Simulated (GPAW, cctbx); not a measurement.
# How the k-point mesh changes the density of MnO

MnO, cubic, space group Fm3̄m (No. 225); a = 4.450 Å. Three structure factors of the conventional cell, by PBE in GPAW, with meshes from 3 × 3 × 3 to 7 × 7 × 7 at a cutoff of 550 eV. The geometry is the one relaxed with PBE.

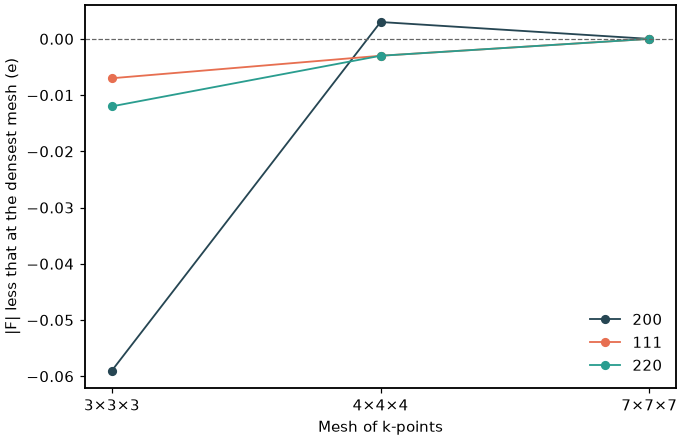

At 3 × 3 × 3 the worst of the three is off by 0.059 e from the last run. From 4 × 4 × 4 on, all three stay within 0.005 e of it. Bonding changes these structure factors by 1.34, 0.69 and 0.45 e.

Values given without a source come from calculations.

Run times and hardware (MnO), on shared hosts:

| program | run | level | atoms | k-mesh | cutoff | hardware | runs | wall time |
| --- | --- | --- | --- | --- | --- | --- | --- | --- |
| GPAW | SCF and density | PBE, spin-polarised | 2 | 7×7×7 | 550 eV | 4 MPI ranks of Arm Neoverse N1 | 1 | 21 s |
| cctbx | structure factors | – | – | – | – | 1 thread of Arm Neoverse N1 | 3 | 0.56 to 0.64 s each |
| GPAW | SCF and density | PBE, spin-polarised | 2 | 4×4×4 | 550 eV | 4 MPI ranks of Arm Neoverse N1 | 1 | 13 s |
| GPAW | SCF and density | PBE, spin-polarised | 2 | 3×3×3 | 550 eV | 4 MPI ranks of Arm Neoverse N1 | 1 | 12 s |

Each time is that of one step. Some steps read the files of earlier runs, which need not all be listed here.
